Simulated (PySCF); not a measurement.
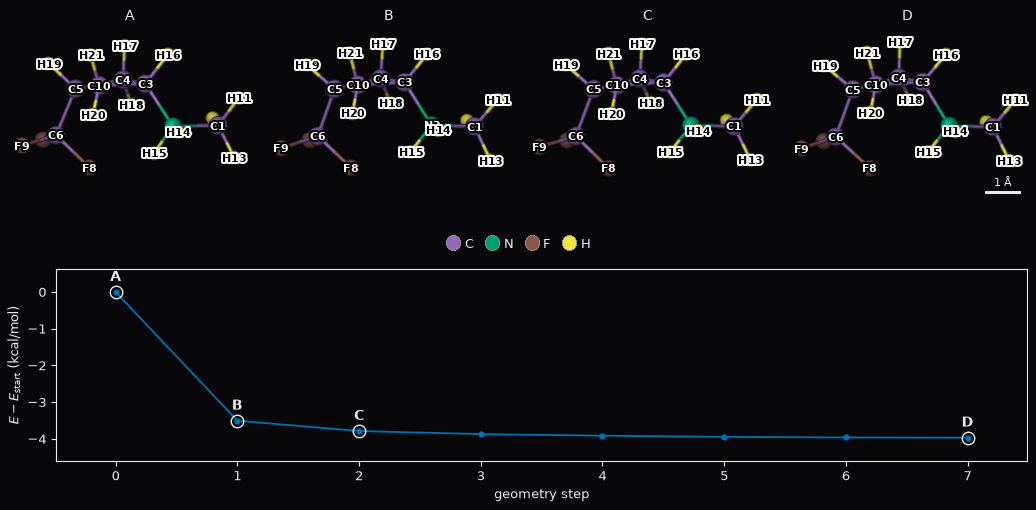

Frames of a relaxation of C6H11F3N (charge +1), marked on the history of the run. Style: ball-and-stick. Shown from a free direction.

The start comes from GFN2-xTB. Its atoms were then displaced at random by about 0.01 Å.

The calculation used PySCF, PBE0-D3(BJ)/def2-SVP geometry optimisation, gas phase. 

### What happens along the run?

The energy falls by 3.97 kcal/mol in 7 geometry steps. The atom that moves furthest after the best rigid fit is an H atom (0.16 Å). Largest moves by element: H 0.16 Å, F 0.12 Å, C 0.10 Å, N 0.03 Å. Near-neighbour distances that change, for instance: C–H 1.052 → 1.097 Å, C–C 1.575 → 1.544 Å, C–C 1.510 → 1.540 Å, C–H 1.120 → 1.099 Å. Bond angles that change, for instance: C–C–H 112.7° → 117.1°, C–C–H 115.1° → 111.4°, C–C–H 113.5° → 117.0°. Cost: 2.8 min on 1 thread of Intel(R) Xeon(R) Platinum 8488C, with other jobs on the host. From step 0 to 1: an F atom moves most (0.24 Å), energy −3.50 kcal/mol. From step 1 to 2: an F atom moves most (0.06 Å), energy −0.28 kcal/mol. From step 2 to 7: an F atom moves most (0.13 Å), energy −0.18 kcal/mol.
